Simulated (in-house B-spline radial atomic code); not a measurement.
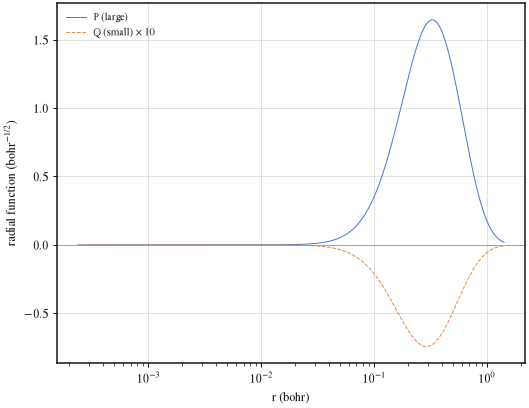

System: Po²⁵⁺ (Z = 84, 59 electrons), configuration [Kr] 4d10 4f13 (open shells shared over both j by 2j + 1). Method: Dirac-Hartree-Fock, average of configuration, Fermi nucleus, basis-set limit; computed with an in-house B-spline radial code.

The plot shows the large and small radial components of one occupied spinor.

**Which spinor (n, l, j) is it?**

It is 4f7/2. The spinor has κ = −4: the large component has l = 3 and 0 radial nodes, the small one has l = 4. The small component carries 0.19 % of the norm; ⟨r⟩ = 0.403 bohr and the eigenvalue is −838.3 eV. The nodes of P give n − l − 1 and its extent picks the shell; Q has as many nodes as P for κ < 0 and one more for κ > 0.

Cost: a run of the calculation behind this took 0.85 s on one thread (processor not recorded).
